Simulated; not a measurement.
Geometry relaxation, with input and output: WNH$_{9}$O (part 1 of 2)

- system: WNH$_{9}$O
- method: RKS PBE-D4/def2-SVP

The input holds or restrains some coordinates. It belongs to a series of runs on one base structure; here: pulled along the bonds that form and break, towards end B. Figures and captions count atoms from 1; the log counts them from 0 in places.

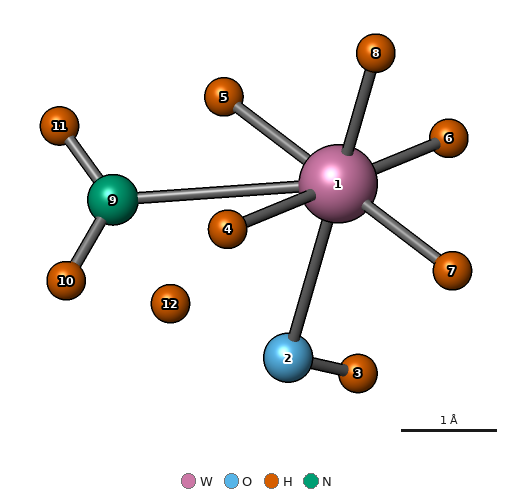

Fig. 1: The starting structure (ball-and-stick view, seen at a tilt; atoms are numbered from 1 in the order of the input). Sticks mark near contacts.

## Input
```yaml
crystal:
  periodic: [false, false, false]
  atoms:
    - { symbol: W, position_ang: [0.0, 0.0, 0.0] }
    - { symbol: O, position_ang: [0.0, 0.0, 2.29] }
    - { symbol: H, position_ang: [-0.9095, -0.2814, 2.6271] }
    - { symbol: H, position_ang: [1.72, 0.0, 0.0] }
    - { symbol: H, position_ang: [0.0, 1.72, 0.0] }
    - { symbol: H, position_ang: [-1.72, 0.0, 0.0] }
    - { symbol: H, position_ang: [0.0, -1.72, 0.0] }
    - { symbol: H, position_ang: [0.0, 0.0, -1.72] }
    - { symbol: "N", position_ang: [1.5641, 1.6294, 0.7505] }
    - { symbol: H, position_ang: [2.4032, 1.3328, 1.3263] }
    - { symbol: H, position_ang: [1.4216, 2.6516, 0.5089] }
    - { symbol: H, position_ang: [0.9446, 0.984, 1.9047] }
basis:
  gaussian: { orbitals: def2-SVP }
hamiltonian:
  xc: pbe
  dispersion: d4
relax:
  f_tol: 0.15
  max_steps: 25
  restrain:
    - { distance: [0, 8], at: 2.08, k: 30.0 }
    - { distance: [11, 1], at: 1.01, k: 30.0 }
    - { distance: [0, 1], at: 3.14, k: 30.0 }
    - { distance: [11, 8], at: 2.26, k: 30.0 }
```

Run as:
```bash
dft run input.yaml --threads 2 --pin off --max-ram 3072MiB --backend cpu --events-out ev --progress --plain --runs-dir out
```

## Output
```
The last accepted step is kept in [file] (removed where the run ends without a failure and the disk answers)
Engine: dft, x86_64-unknown-linux-gnu
Functional definition: PBE
  parameter kappa = 0.804
  parameter beta = 0.06672455060314922
  exchange = pbe_x(kappa = kappa, mu = beta*pi^2/3)
  correlation = pbe_c(beta = beta)
1144 factors; their error is unknown
mean field evaluation 1: about -5484.4926 eV, gradient 7.1e1 eV
mean field evaluation 2: about -5268.7871 eV, gradient 2.7e2 eV
mean field evaluation 4: about -5477.8531 eV, gradient 7.3e1 eV
mean field evaluation 8: about -5494.8801 eV, gradient 8.1e-2 eV
mean field evaluation 16: about -5489.6042 eV, gradient 2.6e1 eV
mean field -5494.81616359 eV, -201.9307694917 hartree, gradient 3.0e-5 eV, S^2 0.000000; 3 other end points of the search recorded, 0 dependent functions left out
the calculation of the forces begins
reference -5494.81622715 eV, -201.9307718276 hartree; 19, 19 occupied and 86, 86 virtual orbitals, 1144 factors
relax step   1: F+E_penalty+E_count = -5495.05352375 eV  Δ(F+E_penalty+E_count) = +0.000e0 eV  max|allowed force component| = 5.170e0 eV/Å  E_restraint = 24.26993983 eV  max|allowed force component, restraints' pulls added| = 2.105e1 eV/Å  Δτ_max = 0.0000 Å  (120 SCF iters, accepted)
  distance W 0 - N 8 = 2.3800 Å
  distance H 11 - O 1 = 1.4174 Å
  distance W 0 - O 1 = 2.2900 Å
  distance H 11 - N 8 = 1.4603 Å
these checks for a lower state are left out or cut short: starts, cluster_reference, orbital_swaps, neighbouring_geometries, increment
1144 factors; their error is unknown
mean field evaluation 32: about -5493.6167 eV, gradient 1.5e2 eV
mean field -5495.22599565 eV, -201.9458305420 hartree, gradient 1.9e-5 eV, S^2 0.000000; 0 other end points of the search recorded, 0 dependent functions left out
[... from here on the field's lines of each further geometry are left out, up to the last ...]
relax step   2: F+E_penalty+E_count = -5495.45630725 eV  Δ(F+E_penalty+E_count) = -4.028e-1 eV  max|allowed force component| = 3.044e0 eV/Å  E_restraint = 10.68695213 eV  max|allowed force component, restraints' pulls added| = 1.531e1 eV/Å  Δτ_max = 0.1949 Å  (57 SCF iters, accepted)
relax step   3: F+E_penalty+E_count = -5496.66209989 eV  Δ(F+E_penalty+E_count) = -1.206e0 eV  max|allowed force component| = 4.019e0 eV/Å  E_restraint = 2.81669771 eV  max|allowed force component, restraints' pulls added| = 8.734e0 eV/Å  Δτ_max = 0.1948 Å  (45 SCF iters, accepted)
relax step   4: F+E_penalty+E_count = -5498.79477092 eV  Δ(F+E_penalty+E_count) = -2.133e0 eV  max|allowed force component| = 3.162e0 eV/Å  E_restraint = 0.09720293 eV  max|allowed force component, restraints' pulls added| = 3.631e0 eV/Å  Δτ_max = 0.1941 Å  (45 SCF iters, accepted)
relax step   5: F+E_penalty+E_count = -5500.31927877 eV  Δ(F+E_penalty+E_count) = -1.525e0 eV  max|allowed force component| = 9.888e-1 eV/Å  E_restraint = 0.02272936 eV  max|allowed force component, restraints' pulls added| = 1.667e0 eV/Å  Δτ_max = 0.1949 Å  (37 SCF iters, accepted)
relax step   6: F+E_penalty+E_count = -5501.10300425 eV  Δ(F+E_penalty+E_count) = -7.837e-1 eV  max|allowed force component| = 1.309e0 eV/Å  E_restraint = 0.01734177 eV  max|allowed force component, restraints' pulls added| = 1.210e0 eV/Å  Δτ_max = 0.1949 Å  (38 SCF iters, accepted)
relax step   7: F+E_penalty+E_count = -5501.32422216 eV  Δ(F+E_penalty+E_count) = -2.212e-1 eV  max|allowed force component| = 8.629e-1 eV/Å  E_restraint = 0.01855892 eV  max|allowed force component, restraints' pulls added| = 8.629e-1 eV/Å  Δτ_max = 0.1949 Å  (37 SCF iters, accepted)
relax step   8: F+E_penalty+E_count = -5501.41248067 eV  Δ(F+E_penalty+E_count) = -8.826e-2 eV  max|allowed force component| = 9.556e-1 eV/Å  E_restraint = 0.02179926 eV  max|allowed force component, restraints' pulls added| = 3.146e-1 eV/Å  Δτ_max = 0.2000 Å  (40 SCF iters, accepted)
relax step   9: F+E_penalty+E_count = -5501.41410520 eV  Δ(F+E_penalty+E_count) = -1.625e-3 eV  max|allowed force component| = 1.288e0 eV/Å  E_restraint = 0.02393997 eV  max|allowed force component, restraints' pulls added| = 1.397e0 eV/Å  Δτ_max = 0.1905 Å  (40 SCF iters, rejected (line search))
relax step  10: F+E_penalty+E_count = -5501.44141433 eV  Δ(F+E_penalty+E_count) = -2.893e-2 eV  max|allowed force component| = 7.878e-1 eV/Å  E_restraint = 0.02352057 eV  max|allowed force component, restraints' pulls added| = 1.997e-1 eV/Å  Δτ_max = 0.0953 Å  (33 SCF iters, accepted)
relax step  11: F+E_penalty+E_count = -5501.45310974 eV  Δ(F+E_penalty+E_count) = -1.170e-2 eV  max|allowed force component| = 7.767e-1 eV/Å  E_restraint = 0.02484627 eV  max|allowed force component, restraints' pulls added| = 1.648e-1 eV/Å  Δτ_max = 0.1000 Å  (33 SCF iters, accepted)
relax step  12: F+E_penalty+E_count = -5501.45267807 eV  Δ(F+E_penalty+E_count) = +4.317e-4 eV  max|allowed force component| = 7.103e-1 eV/Å  E_restraint = 0.02265651 eV  max|allowed force component, restraints' pulls added| = 4.331e-1 eV/Å  Δτ_max = 0.1181 Å  (32 SCF iters, accepted)
the calculation of the forces begins
reference -5501.23156452 eV, -202.1665311276 hartree; 19, 19 occupied and 86, 86 virtual orbitals, 1144 factors
relax step  13: F+E_penalty+E_count = -5501.45972021 eV  Δ(F+E_penalty+E_count) = -7.042e-3 eV  max|allowed force component| = 7.211e-1 eV/Å  E_restraint = 0.02437324 eV  max|allowed force component, restraints' pulls added| = 3.059e-2 eV/Å  Δτ_max = 0.0309 Å  (35 SCF iters, accepted)
```

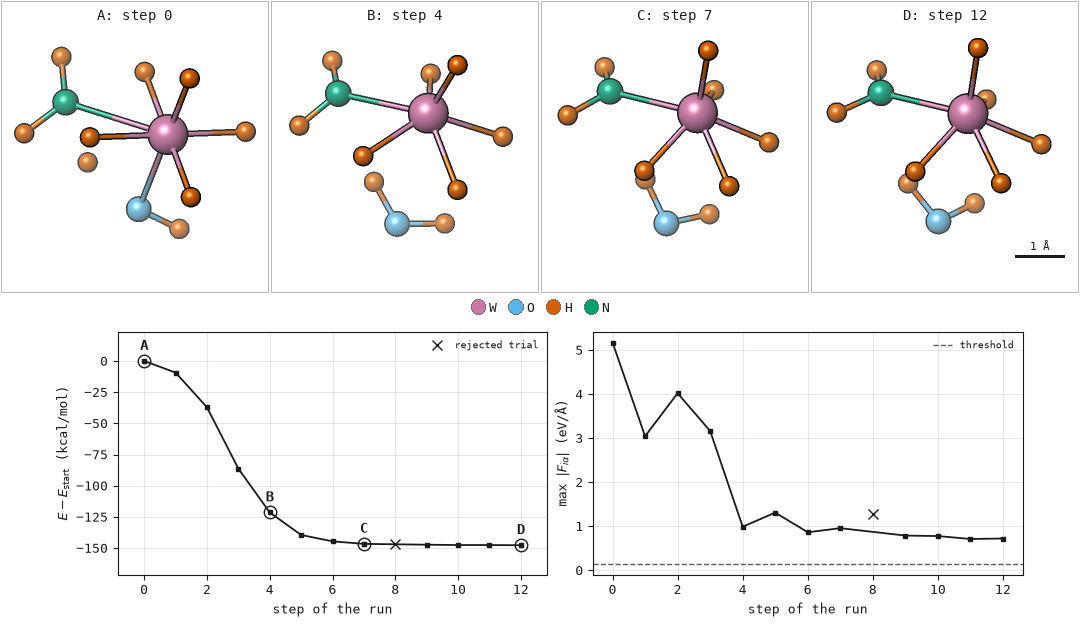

Fig. 2: Frames of the restrained relaxation (ball-and-stick view, seen at a tilt) above the curves, on which the letters mark them (the first geometry is step 0 here and step 1 in the log).

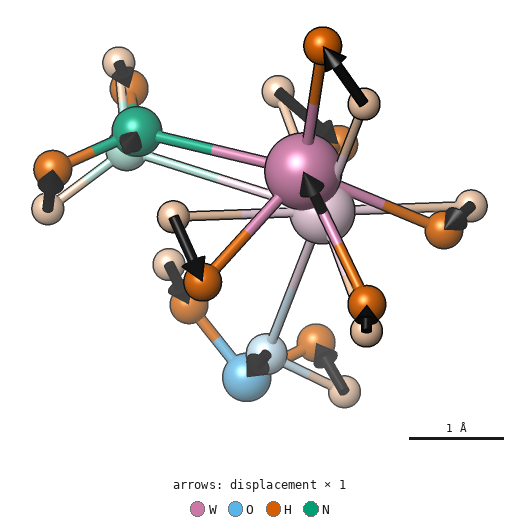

Fig. 3: Start (faint) and end (solid) with the displacements as black arrows, at true length (ball-and-stick view, seen at a tilt). The two geometries are laid on each other by the best rigid fit. H5 moves most after the best rigid fit: 0.92 Å. Largest moves by element: H 0.92 Å, W 0.53 Å, O 0.44 Å, N 0.34 Å. Among the contacts that change: W1–O2 2.290 → 3.130 Å, O2–H12 1.417 → 0.994 Å, W1–N9 2.380 → 2.045 Å, W1–H4 1.720 → 1.681 Å. New bonds form: O2–H12 (1.42 → 0.99 Å). Bonds break: W1–O2 (2.29 → 3.13 Å). Among the angles that change: H4–W1–H6 180.0° → 113.6°, H5–W1–H7 180.0° → 115.2°, H4–W1–H5 90.0° → 123.9°. After 12 geometry steps the energy has fallen by 147.7 kcal/mol. The largest force component goes from 5.2 to 0.72 eV/Å. The line search rejected the trial step at point 8 (counted from 0) and went back. (Atoms are counted from 1 in the order of the input.)

```
  distance W 0 - N 8 = 2.0446 Å
  distance H 11 - O 1 = 0.9937 Å
  distance W 0 - O 1 = 3.1297 Å
  distance H 11 - N 8 = 2.2603 Å
1144 factors; their error is unknown
mean field -5501.23150166 eV, -202.1665288174 hartree, gradient 1.8e-5 eV, S^2 0.000000; 1 other end points of the search recorded, 0 dependent functions left out
the calculation of the forces begins
reference -5501.23156452 eV, -202.1665311276 hartree; 19, 19 occupied and 86, 86 virtual orbitals, 1144 factors
Total energy: -5501.45978307 eV, -202.1749180045 hartree
Atom 0 at     0.265070     0.215100    -0.402891 Å, force     0.637672     0.721077     0.695607 eV/Å
Atom 1 at     0.093471     0.070084     2.718733 Å, force     0.302684     0.345876    -0.489014 eV/Å
Atom 2 at    -0.798513     0.459880     2.638592 Å, force     0.000116     0.008380    -0.003376 eV/Å
Atom 3 at     1.490658    -0.685092     0.313727 Å, force    -0.000150     0.001514    -0.002066 eV/Å
Atom 4 at    -0.699174     1.323857     0.428873 Å, force     0.003486    -0.014333    -0.015581 eV/Å
Atom 5 at    -1.311136    -0.324946     0.003625 Å, force     0.009244    -0.002460    -0.004588 eV/Å
Atom 6 at    -0.075137    -1.429412    -0.080882 Å, force    -0.001630     0.004211     0.011678 eV/Å
Atom 7 at     0.435844     0.483972    -2.109264 Å, force     0.000489    -0.003368     0.027102 eV/Å
Atom 8 at     1.561366     1.576175     0.401775 Å, force    -0.678384    -0.714363    -0.424239 eV/Å
Atom 9 at     2.513426     1.348382     0.709169 Å, force    -0.006585     0.008803     0.008961 eV/Å
Atom 10 at     1.284117     2.501204     0.749713 Å, force     0.012684    -0.003727    -0.007454 eV/Å
Atom 11 at     0.664006     0.777196     2.316329 Å, force    -0.279627    -0.351609     0.202971 eV/Å
Dipole moment:     0.139263     0.543459     0.019387 e Å
```

## Trajectory as extended XYZ (Å, eV, eV/Å), 13 frames, from step=1 to step=13
```
12
Properties=species:S:1:pos:R:3:forces:R:3 step=1 energy=-5495.05352
W     0.0000    0.0000    0.0000    3.3195   4.7646   5.1698
O     0.0000    0.0000    2.2900   -0.5424  -0.0733  -2.1814
H    -0.9095   -0.2814    2.6271    1.3492   0.6584  -0.0463
H     1.7200    0.0000    0.0000    1.7338  -2.7310  -0.2798
H     0.0000    1.7200    0.0000   -2.1513   1.3595  -1.9306
H    -1.7200    0.0000    0.0000   -1.2800  -1.4538   0.0921
H     0.0000   -1.7200    0.0000   -0.5502  -1.1968  -1.2653
H     0.0000    0.0000   -1.7200   -0.1200   0.0880  -0.2215
N     1.5641    1.6294    0.7505   -1.1625  -1.9809   2.4697
H     2.4032    1.3328    1.3263    0.1335   0.7819  -1.5464
H     1.4216    2.6516    0.5089    0.4690  -1.1866   0.9767
H     0.9446    0.9840    1.9047   -1.1985   0.9699  -1.2369
```

Timing: the PBE-D4/def2-SVP relaxation behind this (12 atoms in its input) needed 22 s on 2 threads of Intel Xeon 6975P-C (Granite Rapids), with a peak memory of 0.16 GiB. The host was shared, so the time is rough. The program was a development build.
